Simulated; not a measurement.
**Molecular dynamics, with input and output: CH10ClNOSi (part 1 of 3)**

The run: molecular dynamics of CH10ClNOSi. Method and program: UKS PBE0/STO-3G.

It belongs to a series of runs on one base structure; here: dynamics from the start.

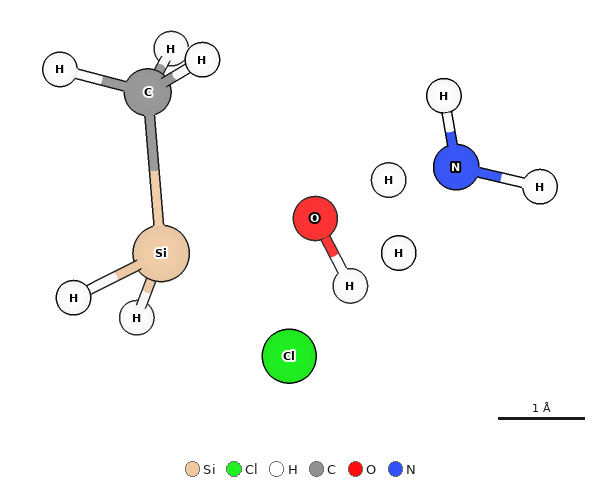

*The starting structure (ball-and-stick view, seen at a tilt).*

Bond lengths as drawn: C–H 1.08 to 1.09 Å, C–Si 1.90 Å, H–N 1.01 Å, H–O 0.96 Å and H–Si 1.46 to 1.48 Å.

### The input
```yaml
crystal:
  periodic: [false, false, false]
  atoms:
    - { symbol: Si, position_ang: [-0.6538, -1.283, 0.5689] }
    - { symbol: Cl, position_ang: [1.3706, -0.4917, 1.7825] }
    - { symbol: H, position_ang: [-0.5161, -2.6225, 0.0021] }
    - { symbol: H, position_ang: [-1.0861, -1.5611, 1.9608] }
    - { symbol: C, position_ang: [-1.897, 0.0295, -0.0031] }
    - { symbol: H, position_ang: [0.9313, 0.4602, -0.9242] }
    - { symbol: O, position_ang: [0.4616, -0.7166, -1.077] }
    - { symbol: H, position_ang: [1.6563, 0.8805, 0.7257] }
    - { symbol: "N", position_ang: [1.544, 1.5416, -0.4249] }
    - { symbol: H, position_ang: [-2.0515, -0.0259, -1.074] }
    - { symbol: H, position_ang: [-2.8526, -0.1226, 0.4861] }
    - { symbol: H, position_ang: [-1.5614, 1.0352, 0.2296] }
    - { symbol: H, position_ang: [1.2332, -1.2682, -1.2012] }
    - { symbol: H, position_ang: [2.4523, 1.7911, -0.7796] }
    - { symbol: H, position_ang: [0.9689, 2.3537, -0.2719] }
magnetization:
  spin_polarized: true
basis:
  gaussian: { orbitals: STO-3G }
hamiltonian:
  xc: pbe0
md:
  timestep: 0.5
  n_steps: 150
  ensemble: nve
  temperature: 600.0
  initial_velocities: maxwell_boltzmann
  seed: 431798
```

Launch command:
```bash
dft run input.yaml --threads 1 --pin off --max-ram 2048MiB --backend cpu --events-out ev --progress --plain --runs-dir out
```

### The program's output
```
Engine: dft, aarch64-unknown-linux-gnu
Functional definition: PBE0
  parameter a = 0.25
  parameter kappa = 0.804
  parameter beta = 0.06672455060314922
  exchange = (1 - a)*pbe_x(kappa = kappa, mu = beta*pi^2/3) + a*exact_x
  correlation = pbe_c(beta = beta)
598 factors; integrals over basis functions are off by at most 1.6e-5 eV
mean field evaluation 1: about -24834.0112 eV, gradient 1.7e1 eV
mean field evaluation 2: about -24834.2872 eV, gradient 1.7e1 eV
mean field evaluation 4: about -24836.1999 eV, gradient 6.4e-1 eV
mean field evaluation 8: about -24836.1710 eV, gradient 2.2e-2 eV
mean field -24836.17097046 eV, -912.7124486031 hartree, gradient 7.2e-5 eV, S^2 0.000000; 0 other end points of the search recorded, 0 dependent functions left out
the calculation of the forces begins
reference -24836.17099166 eV, -912.7124493822 hartree; 31, 31 occupied and 12, 12 virtual orbitals, 598 factors
md step     0: t =     0.00 fs  T =   600.0 K  F+E_penalty+E_count = -24836.17097046 eV  E_kin = 1.008228 eV  conserved = -24835.16274247 eV  (24 SCF iters)
these checks for a lower state are left out or cut short: starts, cluster_reference, orbital_swaps, neighbouring_geometries, increment
598 factors; integrals over basis functions are off by at most 1.7e-5 eV
mean field evaluation 16: about -24836.2547 eV, gradient 1.3e-1 eV
mean field -24836.25488517 eV, -912.7155324116 hartree, gradient 7.9e-6 eV, S^2 0.000000; 0 other end points of the search recorded, 0 dependent functions left out
the calculation of the forces begins
reference -24836.25490634 eV, -912.7155331896 hartree; 31, 31 occupied and 12, 12 virtual orbitals, 598 factors
md step     1: t =     0.50 fs  T =   647.5 K  F+E_penalty+E_count = -24836.25488517 eV  E_kin = 1.088031 eV  conserved = -24835.16685419 eV  (30 SCF iters)
[... from here on the SCF iterations and repeated set-up lines of each step are left out, up to the last step ...]
md step     2: t =     1.00 fs  T =   671.5 K  F+E_penalty+E_count = -24836.29583519 eV  E_kin = 1.128304 eV  conserved = -24835.16753148 eV  (29 SCF iters)
md step     3: t =     1.50 fs  T =   661.9 K  F+E_penalty+E_count = -24836.27773979 eV  E_kin = 1.112221 eV  conserved = -24835.16551895 eV  (30 SCF iters)
md step     4: t =     2.00 fs  T =   633.6 K  F+E_penalty+E_count = -24836.22715327 eV  E_kin = 1.064621 eV  conserved = -24835.16253188 eV  (29 SCF iters)
md step     5: t =     2.50 fs  T =   611.9 K  F+E_penalty+E_count = -24836.18828363 eV  E_kin = 1.028287 eV  conserved = -24835.15999650 eV  (29 SCF iters)
md step     6: t =     3.00 fs  T =   619.9 K  F+E_penalty+E_count = -24836.20049263 eV  E_kin = 1.041649 eV  conserved = -24835.15884377 eV  (28 SCF iters)
md step     7: t =     3.50 fs  T =   668.5 K  F+E_penalty+E_count = -24836.28303825 eV  E_kin = 1.123352 eV  conserved = -24835.15968649 eV  (28 SCF iters)
md step     8: t =     4.00 fs  T =   751.4 K  F+E_penalty+E_count = -24836.42552624 eV  E_kin = 1.262677 eV  conserved = -24835.16284925 eV  (27 SCF iters)
md step     9: t =     4.50 fs  T =   842.7 K  F+E_penalty+E_count = -24836.58411284 eV  E_kin = 1.416136 eV  conserved = -24835.16797673 eV  (27 SCF iters)
md step    10: t =     5.00 fs  T =   902.4 K  F+E_penalty+E_count = -24836.68948067 eV  E_kin = 1.516311 eV  conserved = -24835.17316978 eV  (26 SCF iters)
md step    11: t =     5.50 fs  T =   894.5 K  F+E_penalty+E_count = -24836.67789291 eV  E_kin = 1.503179 eV  conserved = -24835.17471402 eV  (26 SCF iters)
md step    12: t =     6.00 fs  T =   817.8 K  F+E_penalty+E_count = -24836.54432942 eV  E_kin = 1.374169 eV  conserved = -24835.17016039 eV  (26 SCF iters)
md step    13: t =     6.50 fs  T =   717.8 K  F+E_penalty+E_count = -24836.36987214 eV  E_kin = 1.206244 eV  conserved = -24835.16362796 eV  (26 SCF iters)
md step    14: t =     7.00 fs  T =   652.9 K  F+E_penalty+E_count = -24836.25899261 eV  E_kin = 1.097190 eV  conserved = -24835.16180240 eV  (26 SCF iters)
md step    15: t =     7.50 fs  T =   645.8 K  F+E_penalty+E_count = -24836.24863635 eV  E_kin = 1.085122 eV  conserved = -24835.16351467 eV  (26 SCF iters)
md step    16: t =     8.00 fs  T =   685.3 K  F+E_penalty+E_count = -24836.31656972 eV  E_kin = 1.151527 eV  conserved = -24835.16504281 eV  (26 SCF iters)
md step    17: t =     8.50 fs  T =   751.7 K  F+E_penalty+E_count = -24836.42995764 eV  E_kin = 1.263150 eV  conserved = -24835.16680754 eV  (24 SCF iters)
md step    18: t =     9.00 fs  T =   821.2 K  F+E_penalty+E_count = -24836.54881216 eV  E_kin = 1.379919 eV  conserved = -24835.16889296 eV  (26 SCF iters)
md step    19: t =     9.50 fs  T =   868.2 K  F+E_penalty+E_count = -24836.62899802 eV  E_kin = 1.458962 eV  conserved = -24835.17003563 eV  (26 SCF iters)
md step    20: t =    10.00 fs  T =   876.0 K  F+E_penalty+E_count = -24836.64154591 eV  E_kin = 1.471957 eV  conserved = -24835.16958874 eV  (26 SCF iters)
md step    21: t =    10.50 fs  T =   842.8 K  F+E_penalty+E_count = -24836.58386141 eV  E_kin = 1.416140 eV  conserved = -24835.16772092 eV  (26 SCF iters)
md step    22: t =    11.00 fs  T =   781.2 K  F+E_penalty+E_count = -24836.47775377 eV  E_kin = 1.312719 eV  conserved = -24835.16503483 eV  (28 SCF iters)
md step    23: t =    11.50 fs  T =   712.7 K  F+E_penalty+E_count = -24836.35993795 eV  E_kin = 1.197638 eV  conserved = -24835.16230045 eV  (28 SCF iters)
md step    24: t =    12.00 fs  T =   660.3 K  F+E_penalty+E_count = -24836.26974504 eV  E_kin = 1.109536 eV  conserved = -24835.16020899 eV  (28 SCF iters)
md step    25: t =    12.50 fs  T =   641.9 K  F+E_penalty+E_count = -24836.23792194 eV  E_kin = 1.078687 eV  conserved = -24835.15923530 eV  (28 SCF iters)
md step    26: t =    13.00 fs  T =   666.0 K  F+E_penalty+E_count = -24836.27872253 eV  E_kin = 1.119081 eV  conserved = -24835.15964199 eV  (28 SCF iters)
md step    27: t =    13.50 fs  T =   728.4 K  F+E_penalty+E_count = -24836.38549095 eV  E_kin = 1.223980 eV  conserved = -24835.16151135 eV  (27 SCF iters)
md step    28: t =    14.00 fs  T =   812.3 K  F+E_penalty+E_count = -24836.52957553 eV  E_kin = 1.364920 eV  conserved = -24835.16465519 eV  (27 SCF iters)
md step    29: t =    14.50 fs  T =   890.2 K  F+E_penalty+E_count = -24836.66417696 eV  E_kin = 1.495845 eV  conserved = -24835.16833241 eV  (26 SCF iters)
md step    30: t =    15.00 fs  T =   932.1 K  F+E_penalty+E_count = -24836.73721805 eV  E_kin = 1.566255 eV  conserved = -24835.17096297 eV  (26 SCF iters)
md step    31: t =    15.50 fs  T =   919.8 K  F+E_penalty+E_count = -24836.71617514 eV  E_kin = 1.545602 eV  conserved = -24835.17057271 eV  (26 SCF iters)
md step    32: t =    16.00 fs  T =   862.6 K  F+E_penalty+E_count = -24836.61615636 eV  E_kin = 1.449561 eV  conserved = -24835.16659535 eV  (26 SCF iters)
md step    33: t =    16.50 fs  T =   799.3 K  F+E_penalty+E_count = -24836.50462622 eV  E_kin = 1.343191 eV  conserved = -24835.16143547 eV  (26 SCF iters)
md step    34: t =    17.00 fs  T =   776.6 K  F+E_penalty+E_count = -24836.46363784 eV  E_kin = 1.304984 eV  conserved = -24835.15865386 eV  (26 SCF iters)
md step    35: t =    17.50 fs  T =   819.3 K  F+E_penalty+E_count = -24836.53652543 eV  E_kin = 1.376702 eV  conserved = -24835.15982353 eV  (25 SCF iters)
md step    36: t =    18.00 fs  T =   915.8 K  F+E_penalty+E_count = -24836.70315975 eV  E_kin = 1.538886 eV  conserved = -24835.16427382 eV  (26 SCF iters)
md step    37: t =    18.50 fs  T =  1024.4 K  F+E_penalty+E_count = -24836.89113192 eV  E_kin = 1.721334 eV  conserved = -24835.16979839 eV  (26 SCF iters)
md step    38: t =    19.00 fs  T =  1093.7 K  F+E_penalty+E_count = -24837.01139787 eV  E_kin = 1.837868 eV  conserved = -24835.17353017 eV  (26 SCF iters)
md step    39: t =    19.50 fs  T =  1088.0 K  F+E_penalty+E_count = -24837.00205197 eV  E_kin = 1.828200 eV  conserved = -24835.17385241 eV  (26 SCF iters)
md step    40: t =    20.00 fs  T =  1001.3 K  F+E_penalty+E_count = -24836.85367009 eV  E_kin = 1.682496 eV  conserved = -24835.17117360 eV  (27 SCF iters)
md step    41: t =    20.50 fs  T =   855.9 K  F+E_penalty+E_count = -24836.60505769 eV  E_kin = 1.438188 eV  conserved = -24835.16686963 eV  (27 SCF iters)
md step    42: t =    21.00 fs  T =   690.9 K  F+E_penalty+E_count = -24836.32311129 eV  E_kin = 1.160946 eV  conserved = -24835.16216555 eV  (25 SCF iters)
md step    43: t =    21.50 fs  T =   550.2 K  F+E_penalty+E_count = -24836.08261293 eV  E_kin = 0.924507 eV  conserved = -24835.15810599 eV  (27 SCF iters)
md step    44: t =    22.00 fs  T =   471.2 K  F+E_penalty+E_count = -24835.94779745 eV  E_kin = 0.791747 eV  conserved = -24835.15605037 eV  (26 SCF iters)
md step    45: t =    22.50 fs  T =   472.1 K  F+E_penalty+E_count = -24835.95068900 eV  E_kin = 0.793353 eV  conserved = -24835.15733632 eV  (26 SCF iters)
md step    46: t =    23.00 fs  T =   542.0 K  F+E_penalty+E_count = -24836.07252216 eV  E_kin = 0.910799 eV  conserved = -24835.16172324 eV  (26 SCF iters)
md step    47: t =    23.50 fs  T =   644.5 K  F+E_penalty+E_count = -24836.24951914 eV  E_kin = 1.082991 eV  conserved = -24835.16652815 eV  (25 SCF iters)
md step    48: t =    24.00 fs  T =   740.5 K  F+E_penalty+E_count = -24836.41286443 eV  E_kin = 1.244343 eV  conserved = -24835.16852187 eV  (25 SCF iters)
md step    49: t =    24.50 fs  T =   813.3 K  F+E_penalty+E_count = -24836.53414144 eV  E_kin = 1.366572 eV  conserved = -24835.16756942 eV  (26 SCF iters)
md step    50: t =    25.00 fs  T =   868.0 K  F+E_penalty+E_count = -24836.62580440 eV  E_kin = 1.458516 eV  conserved = -24835.16728878 eV  (26 SCF iters)
md step    51: t =    25.50 fs  T =   905.8 K  F+E_penalty+E_count = -24836.69174823 eV  E_kin = 1.522084 eV  conserved = -24835.16966391 eV  (26 SCF iters)
md step    52: t =    26.00 fs  T =   909.9 K  F+E_penalty+E_count = -24836.70074245 eV  E_kin = 1.528947 eV  conserved = -24835.17179529 eV  (26 SCF iters)
md step    53: t =    26.50 fs  T =   865.1 K  F+E_penalty+E_count = -24836.62451487 eV  E_kin = 1.453760 eV  conserved = -24835.17075450 eV  (25 SCF iters)
md step    54: t =    27.00 fs  T =   780.9 K  F+E_penalty+E_count = -24836.47923392 eV  E_kin = 1.312240 eV  conserved = -24835.16699407 eV  (26 SCF iters)
md step    55: t =    27.50 fs  T =   689.6 K  F+E_penalty+E_count = -24836.32136737 eV  E_kin = 1.158786 eV  conserved = -24835.16258111 eV  (25 SCF iters)
md step    56: t =    28.00 fs  T =   629.2 K  F+E_penalty+E_count = -24836.21698419 eV  E_kin = 1.057356 eV  conserved = -24835.15962788 eV  (26 SCF iters)
md step    57: t =    28.50 fs  T =   624.6 K  F+E_penalty+E_count = -24836.20919732 eV  E_kin = 1.049641 eV  conserved = -24835.15955589 eV  (26 SCF iters)
md step    58: t =    29.00 fs  T =   675.7 K  F+E_penalty+E_count = -24836.29749307 eV  E_kin = 1.135497 eV  conserved = -24835.16199622 eV  (26 SCF iters)
md step    59: t =    29.50 fs  T =   760.4 K  F+E_penalty+E_count = -24836.44298647 eV  E_kin = 1.277830 eV  conserved = -24835.16515664 eV  (26 SCF iters)
md step    60: t =    30.00 fs  T =   848.8 K  F+E_penalty+E_count = -24836.59394411 eV  E_kin = 1.426269 eV  conserved = -24835.16767472 eV  (26 SCF iters)
md step    61: t =    30.50 fs  T =   914.7 K  F+E_penalty+E_count = -24836.70655341 eV  E_kin = 1.536988 eV  conserved = -24835.16956533 eV  (27 SCF iters)
md step    62: t =    31.00 fs  T =   938.3 K  F+E_penalty+E_count = -24836.74802202 eV  E_kin = 1.576762 eV  conserved = -24835.17126049 eV  (26 SCF iters)
md step    63: t =    31.50 fs  T =   905.3 K  F+E_penalty+E_count = -24836.69354711 eV  E_kin = 1.521279 eV  conserved = -24835.17226772 eV  (26 SCF iters)
md step    64: t =    32.00 fs  T =   812.3 K  F+E_penalty+E_count = -24836.53560486 eV  E_kin = 1.364926 eV  conserved = -24835.17067884 eV  (26 SCF iters)
md step    65: t =    32.50 fs  T =   681.7 K  F+E_penalty+E_count = -24836.31041174 eV  E_kin = 1.145528 eV  conserved = -24835.16488408 eV  (25 SCF iters)
md step    66: t =    33.00 fs  T =   570.2 K  F+E_penalty+E_count = -24836.11529771 eV  E_kin = 0.958175 eV  conserved = -24835.15712270 eV  (26 SCF iters)
md step    67: t =    33.50 fs  T =   545.1 K  F+E_penalty+E_count = -24836.06990222 eV  E_kin = 0.916055 eV  conserved = -24835.15384753 eV  (26 SCF iters)
md step    68: t =    34.00 fs  T =   633.6 K  F+E_penalty+E_count = -24836.22338865 eV  E_kin = 1.064664 eV  conserved = -24835.15872482 eV  (26 SCF iters)
md step    69: t =    34.50 fs  T =   795.4 K  F+E_penalty+E_count = -24836.50401536 eV  E_kin = 1.336622 eV  conserved = -24835.16739336 eV  (26 SCF iters)
md step    70: t =    35.00 fs  T =   955.4 K  F+E_penalty+E_count = -24836.77886673 eV  E_kin = 1.605495 eV  conserved = -24835.17337141 eV  (26 SCF iters)
md step    71: t =    35.50 fs  T =  1054.9 K  F+E_penalty+E_count = -24836.94770905 eV  E_kin = 1.772706 eV  conserved = -24835.17500350 eV  (26 SCF iters)
md step    72: t =    36.00 fs  T =  1071.8 K  F+E_penalty+E_count = -24836.97506834 eV  E_kin = 1.801069 eV  conserved = -24835.17399926 eV  (25 SCF iters)
md step    73: t =    36.50 fs  T =  1012.3 K  F+E_penalty+E_count = -24836.87217445 eV  E_kin = 1.701017 eV  conserved = -24835.17115696 eV  (26 SCF iters)
md step    74: t =    37.00 fs  T =   903.8 K  F+E_penalty+E_count = -24836.68480000 eV  E_kin = 1.518749 eV  conserved = -24835.16605109 eV  (26 SCF iters)
md step    75: t =    37.50 fs  T =   793.4 K  F+E_penalty+E_count = -24836.49332822 eV  E_kin = 1.333203 eV  conserved = -24835.16012518 eV  (25 SCF iters)
md step    76: t =    38.00 fs  T =   731.9 K  F+E_penalty+E_count = -24836.38699023 eV  E_kin = 1.229790 eV  conserved = -24835.15720029 eV  (26 SCF iters)
md step    77: t =    38.50 fs  T =   744.0 K  F+E_penalty+E_count = -24836.40923233 eV  E_kin = 1.250160 eV  conserved = -24835.15907189 eV  (27 SCF iters)
md step    78: t =    39.00 fs  T =   814.5 K  F+E_penalty+E_count = -24836.53204220 eV  E_kin = 1.368600 eV  conserved = -24835.16344219 eV  (27 SCF iters)
md step    79: t =    39.50 fs  T =   904.1 K  F+E_penalty+E_count = -24836.68660528 eV  E_kin = 1.519218 eV  conserved = -24835.16738753 eV  (27 SCF iters)
md step    80: t =    40.00 fs  T =   974.0 K  F+E_penalty+E_count = -24836.80658545 eV  E_kin = 1.636740 eV  conserved = -24835.16984504 eV  (26 SCF iters)
md step    81: t =    40.50 fs  T =   998.2 K  F+E_penalty+E_count = -24836.84803885 eV  E_kin = 1.677316 eV  conserved = -24835.17072280 eV  (26 SCF iters)
md step    82: t =    41.00 fs  T =   967.0 K  F+E_penalty+E_count = -24836.79446038 eV  E_kin = 1.624866 eV  conserved = -24835.16959389 eV  (26 SCF iters)
md step    83: t =    41.50 fs  T =   891.3 K  F+E_penalty+E_count = -24836.66373983 eV  E_kin = 1.497735 eV  conserved = -24835.16600493 eV  (26 SCF iters)
md step    84: t =    42.00 fs  T =   803.5 K  F+E_penalty+E_count = -24836.51158258 eV  E_kin = 1.350213 eV  conserved = -24835.16136920 eV  (26 SCF iters)
md step    85: t =    42.50 fs  T =   743.1 K  F+E_penalty+E_count = -24836.40773837 eV  E_kin = 1.248732 eV  conserved = -24835.15900657 eV  (26 SCF iters)
md step    86: t =    43.00 fs  T =   730.5 K  F+E_penalty+E_count = -24836.38786209 eV  E_kin = 1.227448 eV  conserved = -24835.16041383 eV  (27 SCF iters)
md step    87: t =    43.50 fs  T =   755.6 K  F+E_penalty+E_count = -24836.43275390 eV  E_kin = 1.269717 eV  conserved = -24835.16303738 eV  (27 SCF iters)
md step    88: t =    44.00 fs  T =   796.9 K  F+E_penalty+E_count = -24836.50310357 eV  E_kin = 1.339120 eV  conserved = -24835.16398397 eV  (27 SCF iters)
```

The PBE0/STO-3G dynamics run behind this (15 atoms in its input) took 13 min of wall time on one thread of Arm Neoverse V1. The host was shared with other jobs. The program was a development build.
